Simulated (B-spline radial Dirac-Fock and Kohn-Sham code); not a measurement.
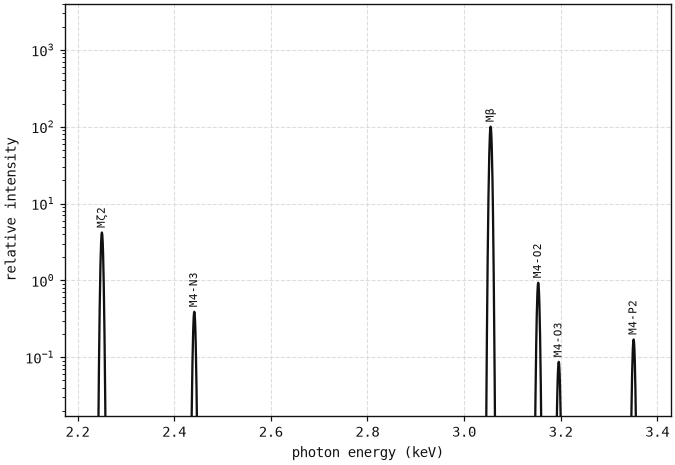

Fig. 1. X-ray emission lines that fill an M4 (3d3/2) hole, broadened by a Gaussian of 5.1 eV full width, on a logarithmic intensity axis. It refers to the ion Ac³⁺ ([Rn]). Method: independent-particle rates on relativistic LDA orbitals of the hole state (multipoles to L = 3), energies from Dirac–Fock ΔSCF (computed with a B-spline radial atomic code).

The strongest line is M4-N6 (Mβ) at 3.0551 keV with 94.5 % of the photons, then M4-N2 (Mζ2) at 2.2505 keV (4.0 %), M4-O2 at 3.1537 keV (0.88 %), M4-N3 at 2.4417 keV (0.37 %), M4-P2 at 3.3511 keV (0.16 %). The hole has a width of 3.39 eV and a fluorescence yield of 0.0421.
